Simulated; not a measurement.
**KS3: a trial structure relaxed**

Where does KS3 go from the start given, ReO3 type (Pm-3m, No. 221)?

Computed with an electronic-structure code (DFT PBE, scalar-relativistic, plane waves, PAW, unless a step's input says otherwise).

### Step 1. The starting structure

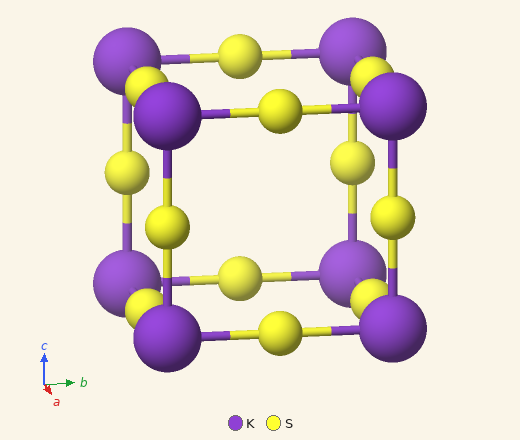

The starting structure, seen slightly off an axis (potassium purple, sulfur yellow). Atoms on the faces are drawn again on the opposite ones.

As a file:

```
K S
1.0
     5.01381    0.00000    0.00000
     0.00000    5.01381    0.00000
     0.00000    0.00000    5.01381
K S
1 3
Direct
  0.00000 0.00000 0.00000
  0.50000 0.00000 0.00000
  0.00000 0.50000 0.00000
  0.00000 0.00000 0.50000
```

### Step 2. Quick check of gap, pressure and forces

input.yaml reads:

```yaml
crystal:
  lattice:
    - [5.0138146863, 0.0, 0.0]
    - [0.0, 5.0138146863, 0.0]
    - [0.0, 0.0, 5.0138146863]
  atoms:
    - { symbol: K, position: [0.0, 0.0, 0.0] }
    - { symbol: S, position: [0.5, 0.0, 0.0] }
    - { symbol: S, position: [0.0, 0.5, 0.0] }
    - { symbol: S, position: [0.0, 0.0, 0.5] }
basis:
  ecutwfc: 420
kpoints:
  mp_grid: { grid: [4, 4, 4] }
hamiltonian:
  xc: pbe
scf:
  occupations: { method: gaussian, width: 0.1 }
  lower_state_search: "off"
output:
  forces: true
  stress: true
  eigenvalues: true
```

Run with:

```bash
$ dft run input.yaml --threads 1 --pin off --max-ram 2560MiB --backend cpu --events-out ev --progress --plain --runs-dir out
```

What it wrote, cut to the lines that bear on the results:

```text
[...]
SCF converged after 6 iterations
Free energy (F): -4236.822582 eV
[...]
E sigma→0 (E₀):  -4236.815219 eV
Entropy (-TS):   -0.014725 eV (-3.681 meV/atom)
Fermi energy:    0.905447 eV
[...]
--- Forces (eV/Å), atoms counted from 1 ---
  atom   1  K      0.00000000    -0.00000000    -0.00000000
  atom   2  S      0.00000000    -0.00000000    -0.00000000
  atom   3  S      0.00000000    -0.00000000     0.00000000
  atom   4  S      0.00000000    -0.00000000    -0.00000000
[...]
--- Stress (GPa, compression-positive) ---
        7.498826       0.000000       0.000000
        0.000000       7.498826      -0.000000
        0.000000       0.000000       7.498826
  P = ⅓ Tr σ = 7.4988 GPa (74.988 kbar)
--- Band table (eV; the first three rows and the last of 10) ---
  k-point 0: bands = ["-26.7699", "-10.8797", "-10.8797", "-10.8797", "-10.5456", "-9.8817", "-9.8817", "-0.1834", "-0.1834", "-0.1834", "0.6900", "0.6900", "0.6900", "1.8601", "1.8601", "1.8601", "6.7270", "7.1047"]
[...]
```

Run time: 1.4 s. Hardware: 1 thread of Intel Xeon 6975P-C (Granite Rapids), shared host; peak memory 0.35 GiB.

Read-out: pressure 7.5 GPa, largest force 0.00 eV/Å, gap on this mesh none (metal). Stress or forces are large, so a loose relaxation on a coarse mesh comes first.

[end of part 1 of 4]
